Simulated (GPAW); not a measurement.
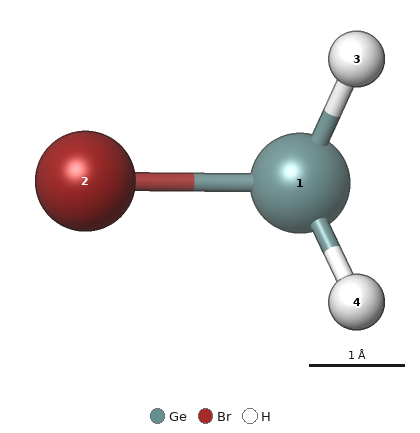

Figure 1. The input geometry (ball-and-stick view, seen on its broad side; atoms are numbered from 1 in the order of the input). Sticks mark near contacts.

Property calculation of GeH$_{2}$Br

GeH$_{2}$Br, multiplicity 2, SMILES [GeH2][Br], computed with PBE/dzp, UKS, scalar-relativistic datasets (GPAW 26.7.0).

The geometry comes from this level: PBE0-D4/def2-TZVP.

The program's output
```
__  _  _
 | _ |_)|_||  |
 |__||  | ||/\| - 26.7.0

units:  Angstrom and eV
cores:  1
OpenMP: False

Versions:
  Python: 3.12.14
  ASE:    3.29.0
  Numpy:  2.5.5
  Scipy:  1.18.1
  Libxc:  7.0.0

        _gpaw.cpython-312-x86_64-linux-gnu.so

Input parameters:
  mode=LCAO(),
  basis={'default': 'dzp'},
  h=0.18,
  maxiter=150,
  occupations=Occupations(name='fermi-dirac', width=0.0, fixmagmom=True),
  symmetry=Symmetry(point_group=False, time_reversal=False),
  xc=XC(name='PBE')
       .---------------------------.
      /|                           |
     / |                           |
    /  |                           |
   /   |                           |
  /    |                           |
 *     |                           |
 |     |                           |
 |     |             Br            |
 |     |                           |
 |     |                           |
 |     |       H  Ge               |
 |     |            H              |
 |     |                           |
 |     |                           |
 |     .---------------------------.
 |    /                           /
 |   /                           /
 |  /                           /
 | /                           /
 |/                           /
 *---------------------------*

Atoms  # Å, Bohr magnetons
|   | symbol |        x |        y |        z |    initial magnetic moments |
|---|--------|----------|----------|----------|-----------------------------|
| 0 |     Ge | 6.022600 | 4.601700 | 5.585000 | ( 0.0000,  0.0000,  0.5000) |
| 1 |     Br | 6.983000 | 5.329400 | 7.553500 | ( 0.0000,  0.0000,  0.5000) |
| 2 |      H | 4.500000 | 4.500000 | 5.832500 | ( 0.0000,  0.0000,  0.0000) |
| 3 |      H | 6.359900 | 5.649900 | 4.500000 | ( 0.0000,  0.0000,  0.0000) |

Unit cell  # Å
| periodic |         x |         y |         z |   lengths |    angles |
|----------|-----------|-----------|-----------|-----------|-----------|
|       no | 11.483000 |  0.000000 |  0.000000 | 11.483000 | 90.000000 |
|       no |  0.000000 | 10.149900 |  0.000000 | 10.149900 | 90.000000 |
|       no |  0.000000 |  0.000000 | 12.053500 | 12.053500 | 90.000000 |

Number of symmetries: 1
Symmetry operations  # r_c * U_cc + t_c -> r_c
|   | kind |            matrix            |
|---|------|------------------------------|
| 0 |  E   |  1, 0, 0,  0, 1, 0,  0, 0, 1 |

BZ-sampling:
  Number of BZ points: 1
  Number of IBZ points: 1

  Monkhorst-Pack size: [1, 1, 1]
  Monkhorst-Pack shift: [0, 0, 0]

K-points  # in reciprocal-cell coordinates
|   |                                coordinates |     weight |
|---|--------------------------------------------|------------|
| 0 | (  0.00000000,   0.00000000,   0.00000000) | 1.00000000 |

basis functions: 36
Spin-components: 2 (collinear spins)
Bands:           10
Projectors:      16
Spin-degeneracy: 1
Datatype:        <class 'float'>

  Storage: CPU
  Wave functions: 5_760 bytes (5_760 per core)

Parallelization:
  kpt:    1
  domain: 1
  band:   1

Density:
  Valence electrons: 13.0
  Components: 2
  Grid points: [64 56 68]
  Charge: 0.0  # |e|

Potential:
  Grid points: [64 56 68]

species:
  Ge:
    name:    Germanium
    Z:       32.0
    valence: 4
    core:    28
    charge:  0.0  # [|e|]
    file:    Ge.PBE.gz
    compensation charges:
      type: gauss
      rc: 0.32  # [Å]
      lmax: 2
    cutoffs:
      filter: 1.77  # [Å]
      core: 3.42  # [Å]
    projectors
    | kind |    occ | energy [eV] | rcut [Å] |
    |------|--------|-------------|----------|
    |   4s |  2.000 |     -11.726 |    1.005 |
    |   4p |  2.000 |      -3.896 |    1.005 |
    |    s |        |      15.485 |    1.005 |
    |    p |        |      23.315 |    1.005 |
    |    d |        |       0.000 |    1.005 |

    LCAO basis set for Ge:
      Name: dzp
      File: Ge.dzp.basis.gz
      Number of radial functions: 5
      Number of spherical harmonics: 13
        l=0, rc=6.6406 Bohr: 4s-sz confined orbital
        l=1, rc=8.9688 Bohr: 4p-sz confined orbital
        l=0, rc=3.7500 Bohr: 4s-dz split-valence wave
        l=1, rc=5.3281 Bohr: 4p-dz split-valence wave
        l=2, rc=8.9688 Bohr: d-type Gaussian polarization
      Number of RI-basis functions 0

  Br:
    name:    Bromine
    Z:       35.0
    valence: 7
    core:    28
    charge:  0.0  # [|e|]
    file:    Br.PBE.gz
    compensation charges:
      type: gauss
      rc: 0.35  # [Å]
      lmax: 2
    cutoffs:
      filter: 1.98  # [Å]
      core: 2.38  # [Å]
    projectors
    | kind |    occ | energy [eV] | rcut [Å] |
    |------|--------|-------------|----------|
    |   4s |  2.000 |     -20.121 |    1.111 |
    |   4p |  5.000 |      -7.861 |    1.111 |
    |    s |        |       7.091 |    1.111 |
    |    p |        |      19.351 |    1.111 |
    |    d |        |       0.000 |    1.111 |

    LCAO basis set for Br:
      Name: dzp
      File: Br.dzp.basis.gz
      Number of radial functions: 5
      Number of spherical harmonics: 13
        l=0, rc=5.3594 Bohr: 4s-sz confined orbital
        l=1, rc=6.8125 Bohr: 4p-sz confined orbital
        l=0, rc=2.9375 Bohr: 4s-dz split-valence wave
        l=1, rc=3.8906 Bohr: 4p-dz split-valence wave
        l=2, rc=6.8125 Bohr: d-type Gaussian polarization
      Number of RI-basis functions 0

  H:
    name:    Hydrogen
    Z:       1.0
    valence: 1
    core:    0
    charge:  0.0  # [|e|]
    file:    H.PBE.gz
    compensation charges:
      type: gauss
      rc: 0.15  # [Å]
      lmax: 2
    cutoffs:
      filter: 0.85  # [Å]
      core: 0.53  # [Å]
    projectors
    | kind |    occ | energy [eV] | rcut [Å] |
    |------|--------|-------------|----------|
    |   1s |  1.000 |      -6.494 |    0.476 |
    |    s |        |      20.717 |    0.476 |
    |    p |        |       0.000 |    0.476 |

    LCAO basis set for H:
      Name: dzp
      File: H.dzp.basis.gz
      Number of radial functions: 3
      Number of spherical harmonics: 5
        l=0, rc=6.4219 Bohr: 1s-sz confined orbital
        l=0, rc=3.6094 Bohr: 1s-dz split-valence wave
        l=1, rc=6.4219 Bohr: p-type Gaussian polarization
      Number of RI-basis functions 0

Reference energy: -128024.865906  # eV

eigensolver:
  <gpaw.new.lcao.eigensolver.LCAOEigensolver object at 0x7c5e3dccc8f0>
density mixing:
  MSR1-Mixer
  Pratt-step length: 0.05
  Maximum mixing coefficient: 0.75
  Old densities: 10
  SVD Regularization: 0.005
  Good broyden scale: 1.0
  Trust region scale: 1.0
  Backstep threshold: 4.0
  History deletion threshold: 6.0
  Fourier metric: weight=20.0, sigma=0.015

occupation numbers:
  Fixed magnetic moment: 1.000
  # Zero width

FastPoissonSolver using
    Stencil: 6*3+1=19 point O(h^6) finite-difference Laplacian
    FFT axes: []
    FST axes: [np.int64(1), np.int64(0), np.int64(2)]

xc functional:
  name: PBE with 2 nearest neighbor stencil
interpolation: tri-quintic # 5. degree polynomial

       .---------------------------.
      /|                           |
     / |                           |
    /  |                           |
   /   |                           |
  /    |                           |
 *     |                           |
 |     |                           |
 |     |             Br            |
 |     |                           |
 |     |                           |
 |     |       H  Ge               |
 |     |            H              |
 |     |                           |
 |     |                           |
 |     .---------------------------.
 |    /                           /
 |   /                           /
 |  /                           /
 | /                           /
 |/                           /
 *---------------------------*

Atoms  # Å, Bohr magnetons
|   | symbol |        x |        y |        z |    initial magnetic moments |
|---|--------|----------|----------|----------|-----------------------------|
| 0 |     Ge | 6.022600 | 4.601700 | 5.585000 | ( 0.0000,  0.0000,  0.5000) |
| 1 |     Br | 6.983000 | 5.329400 | 7.553500 | ( 0.0000,  0.0000,  0.5000) |
| 2 |      H | 4.500000 | 4.500000 | 5.832500 | ( 0.0000,  0.0000,  0.0000) |
| 3 |      H | 6.359900 | 5.649900 | 4.500000 | ( 0.0000,  0.0000,  0.0000) |

Unit cell  # Å
| periodic |         x |         y |         z |   lengths |    angles |
|----------|-----------|-----------|-----------|-----------|-----------|
|       no | 11.483000 |  0.000000 |  0.000000 | 11.483000 | 90.000000 |
|       no |  0.000000 | 10.149900 |  0.000000 | 10.149900 | 90.000000 |
|       no |  0.000000 |  0.000000 | 12.053500 | 12.053500 | 90.000000 |

Number of symmetries: 1
Symmetry operations  # r_c * U_cc + t_c -> r_c
|   | kind |            matrix            |
|---|------|------------------------------|
| 0 |  E   |  1, 0, 0,  0, 1, 0,  0, 0, 1 |

BZ-sampling:
  Number of BZ points: 1
  Number of IBZ points: 1

  Monkhorst-Pack size: [1, 1, 1]
  Monkhorst-Pack shift: [0, 0, 0]

K-points  # in reciprocal-cell coordinates
|   |                                coordinates |     weight |
|---|--------------------------------------------|------------|
| 0 | (  0.00000000,   0.00000000,   0.00000000) | 1.00000000 |

basis functions: 36
Spin-components: 2 (collinear spins)
Bands:           10
Projectors:      16
Spin-degeneracy: 1
Datatype:        <class 'float'>

  Storage: CPU
  Wave functions: 5_760 bytes (5_760 per core)

Parallelization:
  kpt:    1
  domain: 1
  band:   1

Density:
  Valence electrons: 13.0
  Components: 2
  Grid points: [64 56 68]
  Charge: 0.0  # |e|

Potential:
  Grid points: [64 56 68]

species:
  Ge:
    name:    Germanium
    Z:       32.0
    valence: 4
    core:    28
    charge:  0.0  # [|e|]
    file:    Ge.PBE.gz
    compensation charges:
      type: gauss
      rc: 0.32  # [Å]
      lmax: 2
    cutoffs:
      filter: 1.77  # [Å]
      core: 3.42  # [Å]
    projectors
    | kind |    occ | energy [eV] | rcut [Å] |
    |------|--------|-------------|----------|
    |   4s |  2.000 |     -11.726 |    1.005 |
    |   4p |  2.000 |      -3.896 |    1.005 |
    |    s |        |      15.485 |    1.005 |
    |    p |        |      23.315 |    1.005 |
    |    d |        |       0.000 |    1.005 |

    LCAO basis set for Ge:
      Name: dzp
      File: Ge.dzp.basis.gz
      Number of radial functions: 5
      Number of spherical harmonics: 13
        l=0, rc=6.6406 Bohr: 4s-sz confined orbital
        l=1, rc=8.9688 Bohr: 4p-sz confined orbital
        l=0, rc=3.7500 Bohr: 4s-dz split-valence wave
        l=1, rc=5.3281 Bohr: 4p-dz split-valence wave
        l=2, rc=8.9688 Bohr: d-type Gaussian polarization
      Number of RI-basis functions 0

  Br:
    name:    Bromine
    Z:       35.0
    valence: 7
    core:    28
    charge:  0.0  # [|e|]
    file:    Br.PBE.gz
    compensation charges:
      type: gauss
      rc: 0.35  # [Å]
      lmax: 2
    cutoffs:
      filter: 1.98  # [Å]
      core: 2.38  # [Å]
    projectors
    | kind |    occ | energy [eV] | rcut [Å] |
    |------|--------|-------------|----------|
    |   4s |  2.000 |     -20.121 |    1.111 |
    |   4p |  5.000 |      -7.861 |    1.111 |
    |    s |        |       7.091 |    1.111 |
    |    p |        |      19.351 |    1.111 |
    |    d |        |       0.000 |    1.111 |

    LCAO basis set for Br:
      Name: dzp
      File: Br.dzp.basis.gz
      Number of radial functions: 5
      Number of spherical harmonics: 13
        l=0, rc=5.3594 Bohr: 4s-sz confined orbital
        l=1, rc=6.8125 Bohr: 4p-sz confined orbital
        l=0, rc=2.9375 Bohr: 4s-dz split-valence wave
        l=1, rc=3.8906 Bohr: 4p-dz split-valence wave
        l=2, rc=6.8125 Bohr: d-type Gaussian polarization
      Number of RI-basis functions 0

  H:
    name:    Hydrogen
    Z:       1.0
    valence: 1
    core:    0
    charge:  0.0  # [|e|]
    file:    H.PBE.gz
    compensation charges:
      type: gauss
      rc: 0.15  # [Å]
      lmax: 2
    cutoffs:
      filter: 0.85  # [Å]
      core: 0.53  # [Å]
    projectors
    | kind |    occ | energy [eV] | rcut [Å] |
    |------|--------|-------------|----------|
    |   1s |  1.000 |      -6.494 |    0.476 |
    |    s |        |      20.717 |    0.476 |
    |    p |        |       0.000 |    0.476 |

    LCAO basis set for H:
      Name: dzp
      File: H.dzp.basis.gz
      Number of radial functions: 3
      Number of spherical harmonics: 5
        l=0, rc=6.4219 Bohr: 1s-sz confined orbital
        l=0, rc=3.6094 Bohr: 1s-dz split-valence wave
        l=1, rc=6.4219 Bohr: p-type Gaussian polarization
      Number of RI-basis functions 0

Reference energy: -128024.865906  # eV

eigensolver:
  <gpaw.new.lcao.eigensolver.LCAOEigensolver object at 0x7c5e3bb63fe0>
density mixing:
  MSR1-Mixer
  Pratt-step length: 0.05
  Maximum mixing coefficient: 0.75
  Old densities: 10
  SVD Regularization: 0.005
  Good broyden scale: 1.0
  Trust region scale: 1.0
  Backstep threshold: 4.0
  History deletion threshold: 6.0
  Fourier metric: weight=20.0, sigma=0.015

occupation numbers:
  Fixed magnetic moment: 1.000
  # Zero width

FastPoissonSolver using
    Stencil: 6*3+1=19 point O(h^6) finite-difference Laplacian
    FFT axes: []
    FST axes: [np.int64(1), np.int64(0), np.int64(2)]

xc functional:
  name: PBE with 2 nearest neighbor stencil
interpolation: tri-quintic # 5. degree polynomial

Initialization done in: 8.502 s

convergence criteria:
- Maximum [total energy] change in last 3 cyles: 0.0005 eV / valence electron
- Maximum integral of absolute [dens]ity change: 0.0001 electrons / valence electron
- Maximum integral of absolute [eigenst]ate change: 4e-08 eV^2 / valence electron
maximum number of iterations: 150

SCF iterations
|iter     |     time |      energy | eigst |  dens |  magmom |
|---------|----------|-------------|-------|-------|---------|
|iter:   1| 00:00:09 |  -11.385600 |      c|       |  +0.9994|
|iter:   2| 00:00:11 |  -11.341605 |      c| -0.70 |  +0.9994|
|iter:   3| 00:00:13 |  -11.147182 |      c| -0.72 |  +0.9998|
|iter:   4| 00:00:15 |  -11.159326 |      c| -1.28 |  +0.9999|
|iter:   5| 00:00:16 |  -11.162301 |      c| -1.75 |  +1.0000|
|iter:   6| 00:00:18 |  -11.162559c|      c| -2.38 |  +1.0000|
|iter:   7| 00:00:20 |  -11.162583c|      c| -2.90 |  +1.0000|
|iter:   8| 00:00:22 |  -11.162587c|      c| -3.26 |  +1.0000|
|iter:   9| 00:00:24 |  -11.162588c|      c| -3.77 |  +1.0000|
|iter:  10| 00:00:26 |  -11.162588c|      c| -4.42c|  +1.0000|

Converged in 10 steps
SCF loop duration: 17.088 s (1.709 s/step)
Energy contributions relative to reference atoms: (reference = -128024.865906)

Energy contributions:
  Kinetic:          28.557913
  Coulomb:         -27.159665
  Zero:              0.033706
  External:          0.000000
  Xc:              -12.594542
  Entropy:           0.000000
  Spinorbit:         0.000000
  ----------------------------
  Free energy:     -11.162588
  Extrapolated:    -11.162588

dipole moment: (-0.121976, -0.071394, -0.231061)  # |e|*Ang

Total magnetic moment: (0.000000, 0.000000, 0.999998)

Local magnetic moments
|        x |        y |        z |
|----------|----------|----------|
| 0.000000 | 0.000000 | 0.210479 |  # Ge   0
| 0.000000 | 0.000000 | 0.094387 |  # Br   1
| 0.000000 | 0.000000 | 0.022517 |  # H    2
| 0.000000 | 0.000000 | 0.022522 |  # H    3

Fermi levels: -2.635, -4.630
Eigenvalues  # (at kpt = [0.000, 0.000, 0.000])
| band index |      eig [eV] | occ [0-1] |      eig [eV] | occ [0-1] |
|------------|---------------|-----------|---------------|-----------|
|          0 |       -19.659 |     1.000 |       -19.539 |     1.000 |
|          1 |       -13.853 |     1.000 |       -13.450 |     1.000 |
|          2 |        -9.058 |     1.000 |        -8.787 |     1.000 |
|          3 |        -8.795 |     1.000 |        -8.602 |     1.000 |
|          4 |        -7.362 |     1.000 |        -7.087 |     1.000 |
|          5 |        -6.730 |     1.000 |        -6.648 |     1.000 |
|          6 |        -5.198 |     1.000 |        -4.061 |     0.000 |
|          7 |        -1.208 |     0.000 |        -0.902 |     0.000 |
|          8 |         0.514 |     0.000 |         0.840 |     0.000 |
|          9 |         1.276 |     0.000 |         1.806 |     0.000 |

Gap: 2.853 eV
Transition (v -> c):
  (s=1, k=0, n=6, [0.00, 0.00, 0.00]) -> (s=0, k=0, n=7, [0.00, 0.00, 0.00])
No difference between direct/indirect transitions
vacuum-level: 0.000  # V
Energy                  -11.16259 eV

Forces  # eV/Ang
|        x |        y |        z |
|----------|----------|----------|
|  0.22634 | -0.54348 | -0.14056 |  # Ge   0
|  0.20864 |  0.16855 |  0.43927 |  # Br   1
| -0.50602 |  0.00503 |  0.05023 |  # H    2
|  0.06260 |  0.36283 | -0.35671 |  # H    3

Force computation time: 0.380  # s
Forces (eV/Ang)
Ge    0.2263   -0.5435   -0.1406
Br    0.2086    0.1686    0.4393
H    -0.5060    0.0050    0.0502
H     0.0626    0.3628   -0.3567
Dipole = 1.301 D
Moments: [0.21  0.094 0.023 0.023]
```

This output came from the following input.

The input (sp.py)
```python
import numpy as np
from ase import Atoms
from ase.units import Debye
from gpaw import GPAW

# Geometry
atoms = Atoms(['Ge', 'Br', 'H', 'H'],
    positions=[[  0.070100,  -0.433600,  -0.287800],
               [  1.030500,   0.294100,   1.680700],
               [ -1.452500,  -0.535300,  -0.040300],
               [  0.407400,   0.614600,  -1.372800]])
atoms.center(vacuum=4.5)
atoms.set_initial_magnetic_moments([0.5, 0.5, 0.0, 0.0])

# Calculator
gpaw_calc = GPAW(mode='lcao',
                 basis='dzp',
                 h=0.18,
                 xc='PBE',
                 occupations={'name': 'fermi-dirac', 'width': 0.0, 'fixmagmom': True},
                 maxiter=150,
                 symmetry='off',
                 txt='-')
atoms.calc = gpaw_calc

energy = atoms.get_potential_energy()
print(f'Energy                  {energy:.5f} eV')
forces = atoms.get_forces()
print('Forces (eV/Ang)')
for symbol, f in zip(atoms.symbols, forces):
    print(f'{symbol:2} {f[0]:9.4f} {f[1]:9.4f} {f[2]:9.4f}')
dipole = atoms.get_dipole_moment() / Debye
print(f'Dipole = {np.linalg.norm(dipole):.3f} D')
print('Moments:', atoms.get_magnetic_moments().round(3))
```

Run as:
```bash
python sp.py
```

Key numbers

- outcome: converged
- energy relative to the program's reference atoms: −11.1626 eV
- basis functions: 36
- largest force: 0.605 eV/Å
- dipole moment: 1.30 D
- hardware: 1 thread of Intel Xeon @ 2.50GHz (Skylake/Cascade Lake), 12 GiB of memory available, shared host
- wall time: 27 s
- peak memory: 0.87 GiB
